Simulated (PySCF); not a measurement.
# One shape, several levels: doublet GaHClOF−

We compute a comparison of 4 runs (U-revPBE/def2-SVPD, UBLYP/def2-SVPD, UPBE/def2-SVPD, USVWN5/def2-SVPD) of doublet GaHClOF−. Input form: a Python script.

The calculation is run with PySCF 2.14.0.

1 further run of the same task is left out (set aside as unsound or not needed).

### 1 Starting point

The species is GaHClOF− (5 atoms), meant as a doublet with charge -1. As SMILES of the parent species, `[OH][Ga]([F])[Cl]`. The coordinates come from a PBE0-D4/def2-TZVP relaxation. This is one conformer, not always the lowest. That shape belongs to the parent species and isn't relaxed for this state.

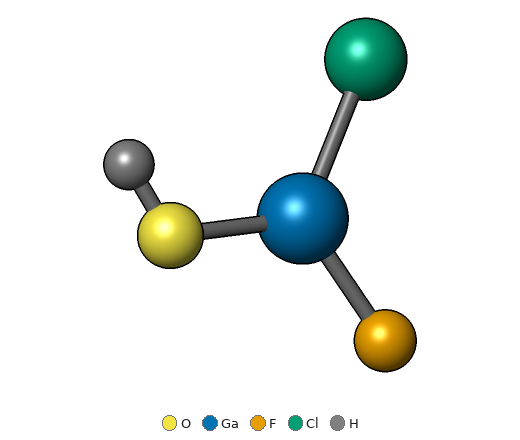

Viewed from a chosen angle; oxygen yellow, gallium blue, fluorine amber, chlorine teal, hydrogen grey.

### 2 A single-point energy at U-revPBE/def2-SVPD (run 1)

Contents of geometry.xyz:

```xyz
5
ClFGaHO
O     -0.411400    -1.212900     0.567400
Ga     0.024700     0.194000    -0.397200
F     -0.341800     0.143700    -2.089800
Cl     0.960300     1.923100     0.382300
H     -0.182000    -1.121400     1.495800
```

Contents of calc.py:

```python
from pyscf import gto, dft

system = gto.M(
    atom='geometry.xyz',
    basis='def2-svpd',
    verbose=3,
    spin=1,
    charge=-1,
    max_memory=1860,
)

mf = dft.UKS(system)
mf.xc = 'revpbe'
mf.grids.level = 5
mf.conv_tol = 1e-10
mf.kernel()
if not mf.converged:
    mf = mf.newton().run(mf.mo_coeff, mf.mo_occ)

energy = mf.e_tot
print('E = %.10f Eh' % energy)
```

Started as:

```
$ OMP_NUM_THREADS=1 python calc.py
```

The program printed:

```text
WARN: HOMO -0.111297451071616 >= LUMO -0.111297451071619

converged SCF energy = -2560.07106423619  <S^2> = 0.75126094  2S+1 = 2.0012605
E = -2560.0710642362 Eh
```

It took 47 s on 1 thread of Arm Neoverse V2, shared host; peak memory 0.69 GiB.

### 3 The energy at UBLYP/def2-SVPD (run 2)

Contents of calc.py:

```python
from pyscf import gto, dft

mol = gto.M(
    atom='''
O     -0.777433    -2.292049     1.072231
Ga     0.046676     0.366607    -0.750599
F     -0.645908     0.271554    -3.949150
Cl     1.814704     3.634132     0.722442
H     -0.343930    -2.119139     2.826652
''',
    max_memory=1860,
    verbose=4,
    charge=-1,
    unit='bohr',
    spin=1,
    basis='def2-svpd',
)

mf = dft.UKS(mol, xc='blyp')
mf.grids.level = 5
mf.conv_tol = 1e-10
mf.kernel()
if not mf.converged:
    mf = mf.newton().run(mf.mo_coeff, mf.mo_occ)

energy = mf.e_tot
print('E = %.10f Eh' % energy)
```

Started as:

```
$ OMP_NUM_THREADS=1 python calc.py
```

The program printed:

```text
PySCF version 2.14.0

[INPUT] num. atoms = 5
[INPUT] num. electrons = 67
[INPUT] charge = -1
[INPUT] spin (= nelec alpha-beta = 2S) = 1
[INPUT] symmetry False subgroup None
[INPUT] Mole.unit = bohr
[INPUT] Symbol           X                Y                Z      unit          X                Y                Z       unit  Magmom
[INPUT]  1 O     -0.411399826617  -1.212900097112   0.567400210042 AA   -0.777433000000  -2.292049000000   1.072231000000 Bohr   0.0
[INPUT]  2 Ga     0.024699875497   0.194000069764  -0.397199885339 AA    0.046676000000   0.366607000000  -0.750599000000 Bohr   0.0
[INPUT]  3 F     -0.341799793951   0.143700188334  -2.089800182505 AA   -0.645908000000   0.271554000000  -3.949150000000 Bohr   0.0
[INPUT]  4 Cl     0.960300001365   1.923099835875   0.382299842611 AA    1.814704000000   3.634132000000   0.722442000000 Bohr   0.0
[INPUT]  5 H     -0.181999918152  -1.121400065572   1.495799821601 AA   -0.343930000000  -2.119139000000   2.826652000000 Bohr   0.0

[... 43 lines left out ...]
WARN: HOMO -0.11081633097214 >= LUMO -0.110816330972139
[... 54 lines left out ...]
converged SCF energy = -2560.40626942957  <S^2> = 0.7505394  2S+1 = 2.0005393
E = -2560.4062694296 Eh
```

Run time: 44 s. Hardware: 1 thread of Arm Neoverse V2, shared host; peak memory 0.69 GiB.

Run 3 isn't shown in full; the table further down has it.

### 4 A single-point energy at USVWN5/def2-SVPD (run 4)

Contents of run.py:

```python
from pyscf import gto, dft

system = gto.Mole()
system.atom = '''
O     -0.777433    -2.292049     1.072231
Ga     0.046676     0.366607    -0.750599
F     -0.645908     0.271554    -3.949150
Cl     1.814704     3.634132     0.722442
H     -0.343930    -2.119139     2.826652
'''
system.basis = 'def2-svpd'
system.max_memory = 1860
system.verbose = 4
system.charge = -1
system.spin = 1
system.unit = 'bohr'
system.build()

mf = dft.UKS(system)
mf.xc = 'svwn'
mf.grids.level = 5
mf.conv_tol = 1e-10
mf.kernel()
if not mf.converged:
    mf = mf.newton().run(mf.mo_coeff, mf.mo_occ)

e_final = mf.e_tot
print('E = %.10f Eh' % e_final)
```

Started as:

```
$ OMP_NUM_THREADS=1 python run.py
```

The program printed:

```text
PySCF version 2.14.0

[INPUT] num. atoms = 5
[INPUT] num. electrons = 67
[INPUT] charge = -1
[INPUT] spin (= nelec alpha-beta = 2S) = 1
[INPUT] symmetry False subgroup None
[INPUT] Mole.unit = bohr
[INPUT] Symbol           X                Y                Z      unit          X                Y                Z       unit  Magmom
[INPUT]  1 O     -0.411399826617  -1.212900097112   0.567400210042 AA   -0.777433000000  -2.292049000000   1.072231000000 Bohr   0.0
[INPUT]  2 Ga     0.024699875497   0.194000069764  -0.397199885339 AA    0.046676000000   0.366607000000  -0.750599000000 Bohr   0.0
[INPUT]  3 F     -0.341799793951   0.143700188334  -2.089800182505 AA   -0.645908000000   0.271554000000  -3.949150000000 Bohr   0.0
[INPUT]  4 Cl     0.960300001365   1.923099835875   0.382299842611 AA    1.814704000000   3.634132000000   0.722442000000 Bohr   0.0
[INPUT]  5 H     -0.181999918152  -1.121400065572   1.495799821601 AA   -0.343930000000  -2.119139000000   2.826652000000 Bohr   0.0

[... 96 lines left out ...]
converged SCF energy = -2554.70619006202  <S^2> = 0.75055348  2S+1 = 2.0005534
E = -2554.7061900620 Eh
```

Run time: 27 s. Hardware: 1 thread of Arm Neoverse V2, shared host; peak memory 0.47 GiB.

### 5 Overview of the runs

```
run               level   energy (Eh)  HOMO energy (eV)  LUMO energy (eV)   ⟨S²⟩  wall time
  1  U-revPBE/def2-SVPD  -2560.071064              1.80              2.19  0.751       47 s
  2     UBLYP/def2-SVPD  -2560.406269              1.79              2.08  0.751       44 s
  3      UPBE/def2-SVPD  -2559.709188              1.72              2.14  0.751       47 s
  4    USVWN5/def2-SVPD  -2554.706190              1.56              1.89  0.751       27 s
```

### 6 Results

| quantity | value |
| --- | --- |
| run 4: total energy | -2554.70619 Eh |
| run 4: HOMO energy (highest over α and β) | 1.56 eV |
| run 4: LUMO energy (lowest over α and β) | 1.89 eV |
| run 4: ⟨S²⟩ | 0.751 |

Totals of different functionals can't be ranked against each other. In runs 1, 2, 3, 4 the HOMO lies above zero, so the outermost electron may be held by the basis alone. All runs together took 2.7 min, the longest 47 s.
